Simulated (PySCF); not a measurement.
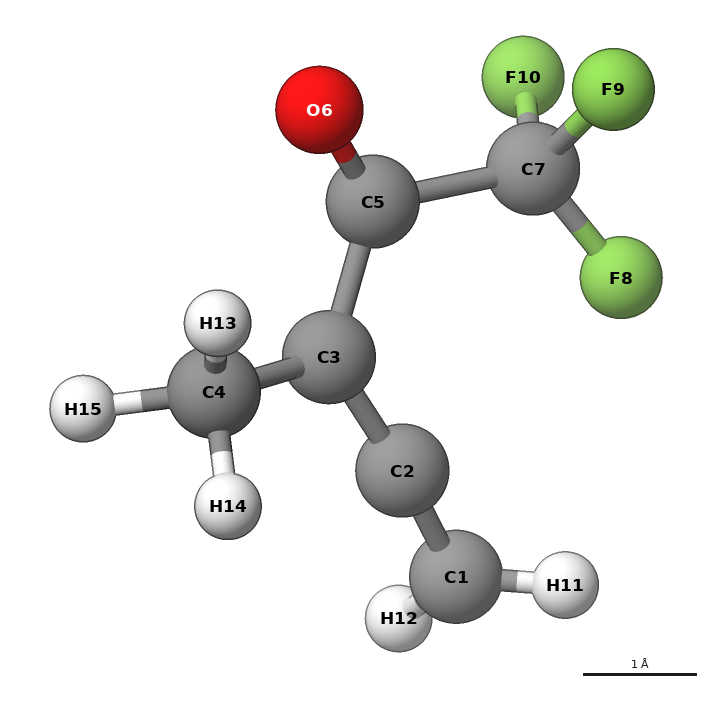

Orthographic view with a scale bar. Geometry: a frame of a GFN2-xTB molecular-dynamics simulation, not a minimum.

Reconstruct the coordinates (Å) as seen: x to the right, y up, z towards the viewer, origin at the mean of the atomic positions.

```xyz
15
C6H5F3O
C    0.57  -2.06  -1.16
C    0.09  -1.12  -0.38
C   -0.56  -0.12   0.23
C   -1.58  -0.42   1.22
C   -0.17   1.26   0.18
O   -0.64   2.08   0.97
C    1.25   1.56  -0.51
F    2.03   0.59  -0.96
F    1.96   2.26   0.45
F    1.16   2.37  -1.59
H    1.54  -2.13  -1.13
H    0.06  -2.43  -2.13
H   -1.54   0.18   2.05
H   -1.45  -1.44   1.60
H   -2.73  -0.57   1.16
```

Timing: the PBE0/pcSseg-1 NMR shielding run behind this (15 atoms in its input) needed 79 s on one thread (processor not recorded).
